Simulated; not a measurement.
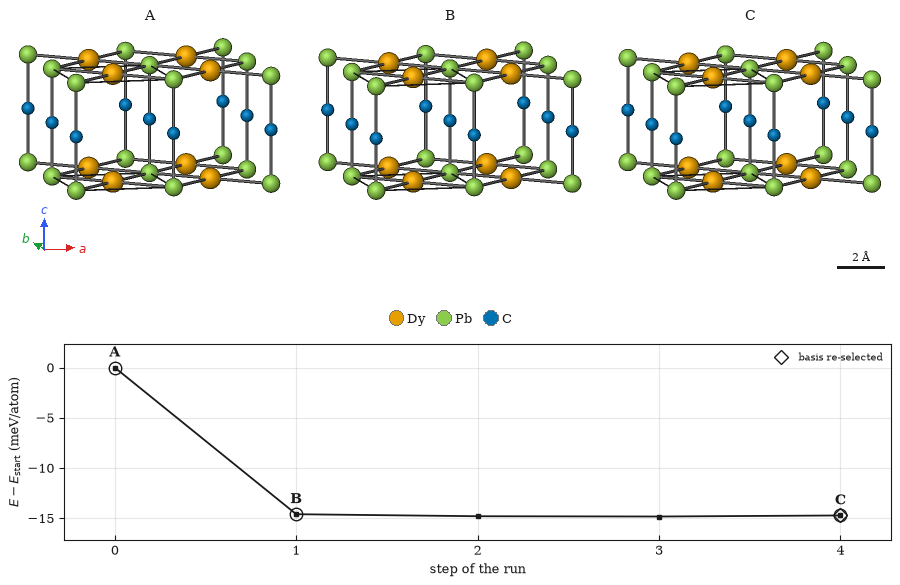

Frames of a relaxation of crystalline DyPbC (a generated structure, set up in P4/mmm), marked on the history of the run. The picture is a ball-and-stick view of the cell of the calculation, repeated 2 × 2 × 1 with one cell outlined, seen slightly off an axis.

All numbers below come from DFT PBE, scalar-relativistic, plane waves, PAW; 4f electrons in the core of a trivalent norm-conserving potential. Set-up: plane-wave cutoff 630 eV; k-point mesh 12 × 12 × 10; occupations gaussian; smearing width 0.1 eV; no spin polarisation; cell and atoms relaxed; force threshold 0.01 eV/Å; at most 80 steps.

**What happens along the run?**

The energy falls by 14.7 meV per atom in 3 accepted moves (4 points after the start). All forces vanish by symmetry, so only the cell relaxes. The pressure goes from −1.04 to 0.00 GPa. At 1 point the geometry stayed and the basis and grid were re-selected for the new cell (energy shift of 0.1 meV per atom at most each time). The atoms keep their places relative to the cell (all moves are under 0.005 Å). The drawn cell changes as follows: a = b 4.314 → 4.332 Å (+0.4 %), c 4.683 → 4.523 Å (−3.4 %); the volume changes by −2.6 %. Among the contacts that change: C–Pb 2.341 → 2.261 Å, Dy–Pb 3.050 → 3.063 Å. The space group stays P4/mmm (No. 123). Cost: 2.8 min on 1 thread of Arm Neoverse V2, with other jobs on the host, peak memory 0.67 GiB. Energy changes below include the shifts from bases selected anew. From step 0 to 1: volume −2.0 %, energy −14.6 meV per atom. From step 1 to 4: volume −0.6 %, energy −0.1 meV per atom.

```
step  E − E(0), meV/atom  pressure, GPa  volume, Å³/atom                      note
   0                0.00          -1.04           29.046                          
   1              -14.60          -0.31           28.469                          
   2              -14.80           0.16           28.204                          
   3              -14.83           0.00           28.290                          
   4              -14.72           0.00           28.290  same geometry, new basis
```
